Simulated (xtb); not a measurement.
**Run report: CH₃ClO₂W, optimise calculation**

CH₃ClO₂W, multiplicity 3, set up with GFN1-xTB (xtb 6.7.1).

The geometry comes from this level: GFN2-xTB.

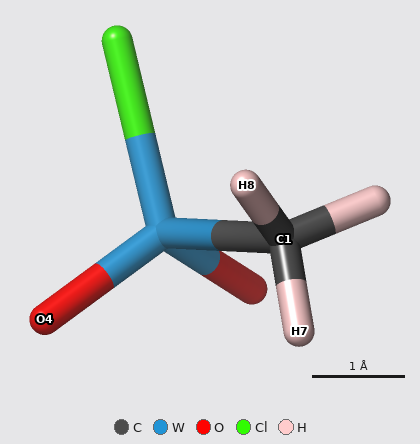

Fig. 1: The structure (stick view, seen at a tilt; atoms are numbered from 1 in the order of the input). Sticks mark near contacts. Bond lengths as drawn: Cl–W 2.17 Å, C–H 1.10 to 1.11 Å, C–W 2.19 Å and O–W 1.68 Å.

## What the run reported

| quantity | value |
| --- | --- |
| outcome | refused by the program |
| hardware | 1 thread of Arm Neoverse V1, 24 GiB of memory available, shared host |

## Diagnosis

Settings noted for this run: method = gfn1-xtb; task = optimise; x = {"hlow": 0.005, "accuracy": 0.3}; partner = multiplicity 3; opt_level = normal. The program refused the input.

## The input (mol.json)
```
{"schema_name": "qcschema_molecule", "schema_version": 2, "symbols": ["C", "W", "O", "O", "Cl", "H", "H", "H"], "geometry": [-1.77254421, -0.51013157, 0.95325345, 1.81716064, 0.27009855, -0.94675279, 3.9523055, -0.89446407, 1.09143022, 1.4965686, -1.27159671, -3.70091523, 1.94103219, 4.35833205, -1.34573067, -1.76182946, 0.04442746, 2.96496139, -2.32156634, -2.52098914, 0.9273642, -3.35116472, 0.52432341, 0.05637053], "molecular_charge": 0, "molecular_multiplicity": 3}
```

## File xcontrol
```
$opt
   hlow=0.005
$end
```

Launched with:
```bash
xtb mol.json -o normal --acc 0.3 --input xcontrol --gfn 1 --cma --parallel 1 | tee xtb.out
```

## Output
```
* xtb version 6.7.1
########################################################################
[ERROR] Program stopped due to fatal error
-2- reading geometry input 'mol.json' failed
-1- JSON support not enabled
########################################################################
```

## Standard error
```
ERROR STOP
Error termination. Backtrace:
abnormal termination of xtb
```

The xtb run behind this (8 atoms in its input) lasted 0.02 s of wall time on one thread of Arm Neoverse V1. The machine was shared, so the time is rough.
